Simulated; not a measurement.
# The band structure of black phosphorene bilayer

Black phosphorene bilayer, a = 4.320 Å and b = 3.306 Å in the plane. The bands below were computed with PBE (a plane-wave cutoff of 420 eV and 10 × 14 × 1 k-points). Zero is the top of the valence band.

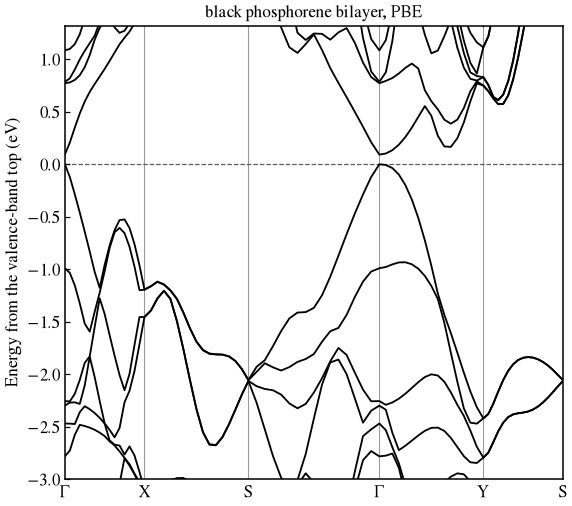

Both band edges lie at Γ on this path. The smallest gap on the path, 0.09 eV, is a vertical one to within 0.01 eV.

Cost of the run (SCF, bands and DOS, PBE-D3(BJ), P, 8 atoms, k-mesh 10×14×1, cutoff 420 eV): 90 s of wall time on 2 threads of Intel Xeon at 2.50GHz (Skylake/Cascade Lake), shared host.
